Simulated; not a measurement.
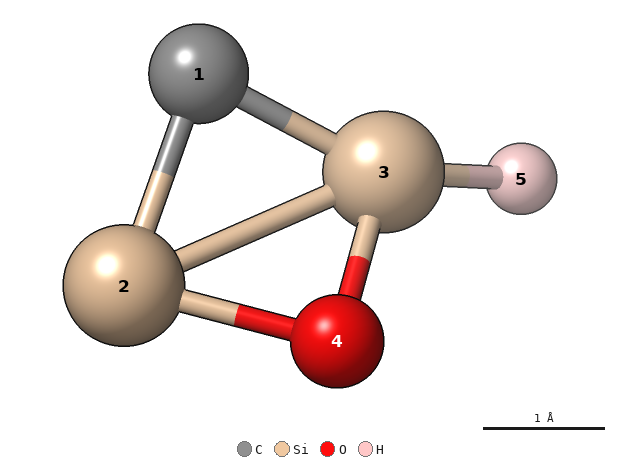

Orthographic view. Depth is shown by fading: the farther an atom, the more it takes the colour of the background. Charge 0, doublet. The computed structure is the end point of a PBE-D4/def2-SVP optimisation. No frequency run is at hand to confirm it as a minimum.

Give the geometry as a Z-matrix, atoms in numerical order, with these reference atoms: 2 to 1; 3 to 1, 2; 4 to 3, 1, 2; 5 to 3, 4, 2.

```
C  
Si   1   1.880
Si   1   1.771   2    83.7
O    3   1.692   1    94.3   2   -22.3
H    3   1.507   4   118.5   2  -141.3
```

The calculation behind this (5 atoms in its input) took 15 s (wall time) on 2 threads of Intel Xeon 6975P-C. The host was shared, so the time is rough. The program was a development build.
